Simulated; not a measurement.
# Pb/HfS2/Pb: the effect of an inserted layer

What does a monolayer at the interface do to tunnelling in Pb/HfS2/Pb? Both electrodes are Pb fcc(111); the barrier is HfS2 1T layers (two layers in the relaxed core). In the first transport cell, after relaxation, the nearest pair of electrode and barrier is Pb–S at 3.61 Å, at a slant, too long for a bond, at the lower face and Pb–S at 3.61 Å, at a slant, too long for a bond, at the upper one. A gap without bonds adds to the barrier. Added layers are forced onto the same net, whatever their own spacing. All share a net of side 3.63 Å, which strains the lower electrode by +2.1 % and the barrier by +0.0 %, against typed lattice constants near PBE's. The first steps treat the bulk electrodes alone.

Main program and level: unnamed code; PBE+D3(BJ) DFT, plane waves, PAW files, in the first sound run; inputs show where later runs differ.

**1. The starting structure**

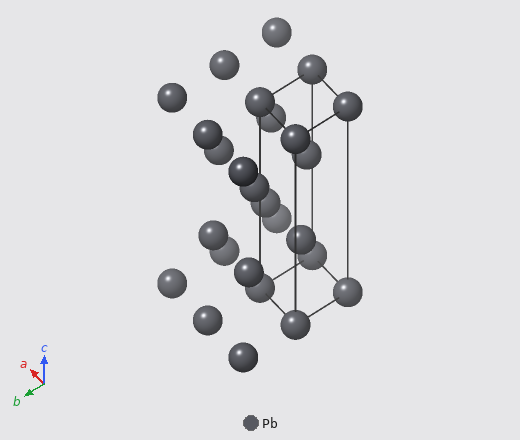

Start, viewed from a free direction; lead dark grey. 2×2×1 cells are drawn. Some periodic images of atoms are drawn too.

**2. The strained electrode**

The electrode is held to the junction's net and relaxed along the normal; its spacing is used for the ideal lead layers.

input.yaml

```yaml
crystal:
  lattice:
    - [3.63, 0.0, 0.0]
    - [-1.815, 3.1436722157, 0.0]
    - [0.0, 0.0, 8.5866130191]
  atoms:
    - { symbol: Pb, position: [0.0, 0.0, 0.0] }
    - { symbol: Pb, position: [0.3333333333, 0.6666666667, 0.3333333333] }
    - { symbol: Pb, position: [0.6666666667, 0.3333333333, 0.6666666667] }
kpoints:
  mp_grid: { grid: [12, 12, 4] }
scf:
  occupations: { method: fermi_dirac, width: 0.1 }
  max_iter: 150
hamiltonian:
  xc: pbe
  dispersion: d3bj
relax:
  f_tol: 0.01
  max_steps: 40
  cell: { fix: [a, b, angles] }
```

On the command line:

```console
$ dft run input.yaml --threads 4 --pin off --max-ram 10240MiB --backend cpu --events-out ev --progress --plain --runs-dir out
```

Numbers of over 12 decimals in the logs are rounded to 6 here.

The log of the run:

```text
Engine: dft, aarch64-unknown-linux-gnu
Pseudopotentials: kind: paw
Pseudopotential: Pb, paw, valence charge 14, recommended cutoff 420 eV (normal), Pb.paw
Functional definition: PBE
  parameter kappa = 0.804
  parameter beta = 0.066725
  exchange = pbe_x(kappa = kappa, mu = beta*pi^2/3)
  correlation = pbe_c(beta = beta)
Crystal: 3 atoms, lattice volume = 97.986 Å³
Basis set: ecut = 420 eV, 1925 PW (Γ), exchange–correlation on 50×50×120 points (8 copies of the dense FFT grid, shifted against one another)
Bands: 26, of which v1, the nominal top of the filled ones, is band 21 counted from 1 (20 counted from 0)
Symmetry: 36 space group operations
Space group: R-3m (ITA 166), of the structure as read, at distance tolerance 4.6e-5 Å
k-points: 69 of 576
Non-local potential: Pb, projectors of the file, l = 0: 2, l = 1: 2, l = 2: 2, l = 3: 2
PAW form: soft (Blöchl's): semilocal exchange-correlation on the pseudo side does not see the compensation charge
PAW one-centre angular grid: Pb, 590 points (default); XC on 64 Gauss nodes
Initial density: superposition of atomic densities (neutral atoms: chi_scale 0, normalization atom), corrected by the library's trained network
Initial wavefunctions: pseudopotential atomic-orbital guess
Functional: x = pbe(κ = 0.804, μ = 0.219515), c = pbe(β = 0.066725)
SCF iter   1: F=—  HF=-35720.417872 eV  |F-HF|=—  |Δ(HF+E_count)|=         —  Δρ=4.99e-4  dr2=1.93e-4  ethr=1.77e-3  ⟨swp⟩=6.4  Hψ=8288  notcnv=0
preconditioner: auto → Kerker (q_TF=auto, 2.369 Å⁻¹)  [metal: Δε(μ)=0.012 eV  Ē_g=16.118 eV  σ=0.100 eV  W_gap=0.03  n_scr=24 (ndim 8)  ℏωp=24.3 eV  f_vac=0.000  D(μ)=1.57/eV (n_scr^D=4)]
SCF iter   2: F=—  HF=-35720.415432 eV  |F-HF|=—  |Δ(HF+E_count)|=   2.44e-3  Δρ=4.32e-4  dr2=7.93e-5  ethr=4.60e-7  ⟨swp⟩=3.2  Hψ=4724  notcnv=0
SCF iter   3: F=—  HF=-35720.415500 eV  |F-HF|=—  |Δ(HF+E_count)|=   6.73e-5  Δρ=2.09e-4  dr2=2.03e-5  ethr=1.89e-7  ⟨swp⟩=2.0  Hψ=2006  notcnv=0
SCF iter   4: F=—  HF=-35720.415523 eV  |F-HF|=—  |Δ(HF+E_count)|=   2.30e-5  Δρ=3.61e-5  dr2=1.12e-6  ethr=4.83e-8  ⟨swp⟩=2.0  Hψ=2241  notcnv=0
SCF iter   5: F=—  HF=-35720.415523 eV  |F-HF|=—  |Δ(HF+E_count)|=   1.67e-7  Δρ=1.26e-5  dr2=1.78e-7  ethr=2.67e-9  ⟨swp⟩=2.6  Hψ=2946  notcnv=0
SCF iter   6: F=-35720.415523 eV  HF=-35720.415523 eV  |F-HF|=8.21e-9  |Δ(HF+E_count)|=   6.63e-8  Δρ=3.69e-6  dr2=1.34e-8  ethr=2.38e-10  ⟨swp⟩=4.0  Hψ=6342  notcnv=0
SCF 1 converged in 6 iterations: F = -35720.415523 eV  dr2 = 1.34e-8
  greatest PAW one-centre occupation: 0.978 electrons in one spin orbital (limit 2), on the Pb atom at site 2 (counted from 0), in its partial waves of l = 2
relax step   1: F+E_penalty+E_count = -35720.41552262 eV  Δ(F+E_penalty+E_count) = +0.000e0 eV  max|allowed force component| = 2.712e-26 eV/Å  Δτ_max = 0.0000 Å  P = -2.598 GPa  Ω = 97.986 Å³  fix = [a, b, alpha, beta, gamma]  reactions: a -2.754, b -2.754 GPa  (6 SCF iters, dr2 threshold 1.00e-7 eV, accepted)
Crystal: 3 atoms, lattice volume = 95.443 Å³
Basis set: ecut = 420 eV, 1851 PW (Γ), exchange–correlation on 50×50×120 points (8 copies of the dense FFT grid, shifted against one another)
Initial density: handed on by an earlier stage of this run
Initial wavefunctions: those handed on with the density
iter 1 solved again at ethr=4.81e-7 eV; its pass at ethr=3.10e-3 eV (dr2=2.02e-4 eV) is discarded
SCF iter   1: F=—  HF=-35720.438034 eV  |F-HF|=—  |Δ(HF+E_count)|=         —  Δρ=4.90e-4  dr2=3.24e-4  ethr=4.81e-7  ⟨swp⟩=3.0  Hψ=11956  notcnv=0
preconditioner: auto → Kerker (q_TF=auto, 2.379 Å⁻¹)  [metal: Δε(μ)=0.003 eV  Ē_g=16.180 eV  σ=0.100 eV  W_gap=0.01  n_scr=24 (ndim 8)  ℏωp=24.6 eV  f_vac=0.000  D(μ)=1.55/eV (n_scr^D=4)]
SCF iter   2: F=—  HF=-35720.437987 eV  |F-HF|=—  |Δ(HF+E_count)|=   4.75e-5  Δρ=3.16e-4  dr2=1.43e-4  ethr=4.81e-7  ⟨swp⟩=2.0  Hψ=3223  notcnv=0
SCF iter   3: F=—  HF=-35720.437962 eV  |F-HF|=—  |Δ(HF+E_count)|=   2.47e-5  Δρ=6.63e-5  dr2=6.78e-6  ethr=3.41e-7  ⟨swp⟩=2.8  Hψ=3288  notcnv=0
SCF iter   4: F=-35720.437962 eV  HF=-35720.437961 eV  |F-HF|=1.38e-7  |Δ(HF+E_count)|=   3.67e-7  Δρ=1.74e-5  dr2=2.59e-7  ethr=7.14e-10  ⟨swp⟩=3.4  Hψ=7115  notcnv=0
SCF 2 converged in 4 iterations: F = -35720.437962 eV  dr2 = 2.59e-7
relax step   2: F+E_penalty+E_count = -35720.43796162 eV  Δ(F+E_penalty+E_count) = -2.244e-2 eV  max|allowed force component| = 4.914e-26 eV/Å  Δτ_max = 0.0000 Å  P = -1.583 GPa  Ω = 95.443 Å³  energy of the carried Pulay correction = +3.500e-4 eV  fix = [a, b, alpha, beta, gamma]  reactions: a -2.162, b -2.162 GPa  (4 SCF iters, dr2 threshold 3.00e-7 eV, accepted)
Crystal: 3 atoms, lattice volume = 94.861 Å³
iter 1 solved again at ethr=6.47e-8 eV; its pass at ethr=3.10e-3 eV (dr2=2.72e-5 eV) is discarded
SCF iter   1: F=—  HF=-35720.438718 eV  |F-HF|=—  |Δ(HF+E_count)|=         —  Δρ=1.17e-4  dr2=1.87e-5  ethr=6.47e-8  ⟨swp⟩=3.5  Hψ=11426  notcnv=0
preconditioner: auto → Kerker (q_TF=auto, 2.382 Å⁻¹)  [metal: Δε(μ)=0.040 eV  Ē_g=16.202 eV  σ=0.100 eV  W_gap=0.10  n_scr=24 (ndim 8)  ℏωp=24.7 eV  f_vac=0.000  D(μ)=1.55/eV (n_scr^D=4)]
SCF iter   2: F=—  HF=-35720.438719 eV  |F-HF|=—  |Δ(HF+E_count)|=   1.83e-6  Δρ=7.65e-5  dr2=8.51e-6  ethr=4.45e-8  ⟨swp⟩=1.0  Hψ=1794  notcnv=0
SCF iter   3: F=—  HF=-35720.438718 eV  |F-HF|=—  |Δ(HF+E_count)|=   1.23e-6  Δρ=1.72e-5  dr2=4.53e-7  ethr=2.03e-8  ⟨swp⟩=2.7  Hψ=3274  notcnv=0
SCF iter   4: F=-35720.438718 eV  HF=-35720.438718 eV  |F-HF|=5.90e-9  |Δ(HF+E_count)|=   6.60e-9  Δρ=3.79e-6  dr2=1.34e-8  ethr=7.14e-10  ⟨swp⟩=4.1  Hψ=5382  notcnv=0
SCF 3 converged in 4 iterations: F = -35720.438718 eV  dr2 = 1.34e-8
relax step   3: F+E_penalty+E_count = -35720.43871820 eV  Δ(F+E_penalty+E_count) = -7.566e-4 eV  max|allowed force component| = 1.489e-26 eV/Å  Δτ_max = 0.0000 Å  P = -1.318 GPa  Ω = 94.861 Å³  energy of the carried Pulay correction = +4.323e-4 eV  fix = [a, b, alpha, beta, gamma]  reactions: a -2.006, b -2.006 GPa  (4 SCF iters, dr2 threshold 3.00e-7 eV, accepted)
[...]
relax step   4: F+E_penalty+E_count = -35720.43872064 eV  Δ(F+E_penalty+E_count) = -2.442e-6 eV  max|allowed force component| = 2.110e-27 eV/Å  Δτ_max = 0.0000 Å  P = -1.350 GPa  Ω = 94.930 Å³  energy of the carried Pulay correction = +4.224e-4 eV  fix = [a, b, alpha, beta, gamma]  reactions: a -2.025, b -2.025 GPa  (3 SCF iters, dr2 threshold 8.33e-9 eV, accepted)
Initial wavefunctions: pseudopotential atomic-orbital guess (no wavefunctions were taken with the density)
iter 1 solved again at ethr=1.07e-7 eV; its pass at ethr=3.10e-3 eV (dr2=4.51e-5 eV) is discarded
SCF iter   1: F=—  HF=-35720.438326 eV  |F-HF|=—  |Δ(HF+E_count)|=         —  Δρ=5.07e-5  dr2=4.37e-7  ethr=1.07e-7  ⟨swp⟩=3.2  Hψ=13637  notcnv=0
SCF iter   2: F=—  HF=-35720.438328 eV  |F-HF|=—  |Δ(HF+E_count)|=   2.05e-6  Δρ=2.64e-5  dr2=1.07e-7  ethr=1.04e-9  ⟨swp⟩=2.9  Hψ=3341  notcnv=0
SCF iter   3: F=—  HF=-35720.438328 eV  |F-HF|=—  |Δ(HF+E_count)|=   1.41e-7  Δρ=3.33e-6  dr2=3.03e-9  ethr=2.55e-10  ⟨swp⟩=2.2  Hψ=3209  notcnv=0
SCF iter   4: F=—  HF=-35720.438328 eV  |F-HF|=—  |Δ(HF+E_count)|=   1.99e-9  Δρ=2.29e-7  dr2=7.57e-11  ethr=7.21e-12  ⟨swp⟩=2.9  Hψ=3358  notcnv=0
SCF iter   5: F=-35720.438328 eV  HF=-35720.438328 eV  |F-HF|=1.46e-11  |Δ(HF+E_count)|=  1.46e-11  Δρ=1.04e-7  dr2=8.46e-12  ethr=1.00e-12  ⟨swp⟩=5.9  Hψ=8092  notcnv=0
SCF 5 converged in 5 iterations: F = -35720.438328 eV  dr2 = 8.46e-12
relax step   5: F+E_penalty+E_count = -35720.43832833 eV  Δ(F+E_penalty+E_count) = +3.923e-4 eV  max|allowed force component| = 1.367e-27 eV/Å  Δτ_max = 0.0000 Å  P = -1.353 GPa  Ω = 94.930 Å³  fix = [a, b, alpha, beta, gamma]  reactions: a -2.026, b -2.026 GPa  stress off target by 5.28e-3 GPa on what of the cell is left free  SCF on the basis re-selected at this cell (its energy is not comparable with the rows above)  (5 SCF iters)
basis re-selected at this cell: Δ(F+E_penalty+E_count) = +3.923e-4 eV, ΔP = -0.002 GPa vs the last step (what re-selecting the basis moved, of the pressure what is left beyond the Pulay correction that the steps carried, after the strain that the cell walked since its last selection, with what the two solves' SCF thresholds leave and, on support functions, any second-order correction that the steps lacked; it is no m [...]
SCF converged after 5 iterations
Free energy (F): -35720.438328 eV
Harris-Foulkes:  -35720.438328 eV  (|F-HF|=1.46e-11)
Internal energy: -35720.388772 eV  (E = F + TS)
E sigma→0 (E₀):  -35720.413550 eV
Entropy (-TS):   -0.049556 eV (-16.519 meV/atom)
Fermi energy:    10.313873 eV
--- Per-component energies (eV) ---
  E_band       = -134.944992
  E_kinetic    = 865.613838
  E_local      = -3134.319337  (includes V_loc(G=0)·N_el)
  E_nonlocal   = 1048.557661
  E_hartree    = 1242.866204
  E_xc         = -661.958303
  E_vxc        = -396.942289  (∫ρ·V_xc dr)
  E_paw        = -31216.294001  (= ΣΔE_a)
  E_vpaw       = -1003.587361  (= ΣTr[D̂ρ^β])
  E_aug_tail   = 0.000145  (compensation charges beyond the density's cutoff)
  E_ewald      = -3863.677110
  E_disp       = -1.177868  (pairwise vdW)
  E_smearing   = -0.049556  (= −TS)
  E_closure    = 0.000000  (closes the sum)
  Σ components = -35720.438328   (vs F -35720.438328, Δ=0.00e0)
--- Forces (eV/Å), atoms counted from 1 ---
  atom   1  Pb    -0.00000000     0.00000000     0.00000000
  atom   2  Pb     0.00000000     0.00000000     0.00000000
  atom   3  Pb     0.00000000     0.00000000     0.00000000
  max |Σ_I F_I| component: 2.07e-28 eV/Å
--- Stress (GPa, compression-positive) ---
       -2.026321       0.000000       0.000000
        0.000000      -2.026321       0.000000
        0.000000       0.000000      -0.005277
  P = ⅓ Tr σ = -1.3526 GPa (-13.526 kbar)
--- Relaxed structure (4 steps of the walk, 4 accepted, 1 SCFs on fresh bases) ---
  F+E_penalty+E_count = -35720.43832833 eV   max|allowed force component| = 1.367e-27 eV/Å   (the final SCF, on the basis selected at the relaxed cell)
  cell:  # Å, volume = 94.9302 Å³
    - [3.630000, 0, 0]
    - [-1.815000, 3.143672, 0]
    - [0, 0, 8.318800]
  atoms:
    - { symbol: Pb, position: [0, 0, 0] }
    - { symbol: Pb, position: [0.333333, 0.666667, 0.333333] }
    - { symbol: Pb, position: [0.666667, 0.333333, 0.666667] }
```

Elapsed: 18 s, on 4 threads of Arm Neoverse N1, shared host; peak memory 0.47 GiB.

Step by step:

```csv
step,energy less that of the first step (eV),largest force component (eV/Å),pressure (GPa),volume (Å³)
1,0.0000,0.0000,-2.60,97.99
2,-0.0224,0.0000,-1.58,95.44
3,-0.0232,0.0000,-1.32,94.86
4,-0.0232,0.0000,-1.35,94.93
5*,-0.0228,0.0000,-1.35,94.93
```

Relaxation steps marked * repeat the geometry before them on a plane-wave basis chosen anew for their cell, so energy and pressure can jump there.

Forces are held to the 36 operations that the run works with; a distortion that breaks them can't arise in this run.

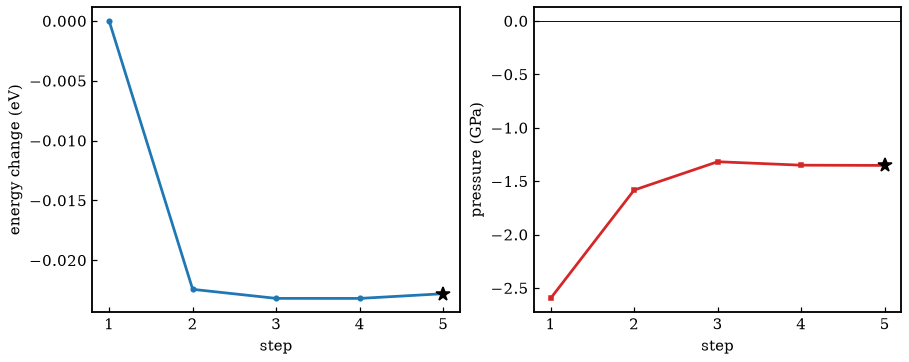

Energy and pressure along the relaxation. Stars mark steps on a basis chosen anew.

```csv
"conventional cell, symmetrised",before,after,change
a (Å),3.630,3.630,-0.0 %
b (Å),3.630,3.630,-0.0 %
c (Å),8.587,8.319,-3.1 %
volume (Å³/atom),32.66,31.64,-3.1 %
```

Final coordinates:

```
Pb
1.0
     3.63000    0.00000    0.00000
    -1.81500    3.14367    0.00000
     0.00000    0.00000    8.31880
Pb
3
Direct
  0.00000 0.00000 0.00000
  0.33333 0.66667 0.33333
  0.66667 0.33333 0.66667
```

Numbers from this step:

```
free energy  : -35720.4383 eV
Fermi energy : 10.31 eV
pressure     : -1.353 GPa
```

(Part 1 of 7 ends here.)

[Logs are printed without paths, hosts, clocks, repeated set-up lines and the standing remarks that a program may print on its own settings, such as how far it seeks lower states.]

[Hosts, paths, dates, database ids (printed as entryN), source tags and the programs' standing remarks are cut or masked in the printed files.]
